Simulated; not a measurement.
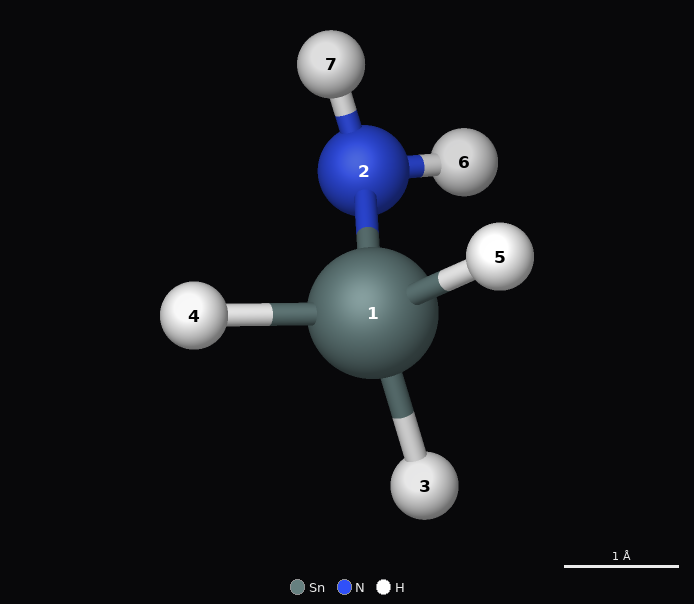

Numbered structure. The geometry was computed by an optimisation with PBE0-D4/def2-TZVP.

List the bonds and their lengths.

```
  bond  length (Å)
Sn1–N2       2.033
Sn1–H3       1.704
Sn1–H4       1.704
Sn1–H5       1.717
 N2–H6       1.012
 N2–H7       1.012
```

Time and hardware: the PBE0-D4/def2-TZVP relaxation behind this (7 atoms in its input) needed 4.6 s on 4 threads of Arm Neoverse V2. The host was shared, so the time is rough. The program was a development build.
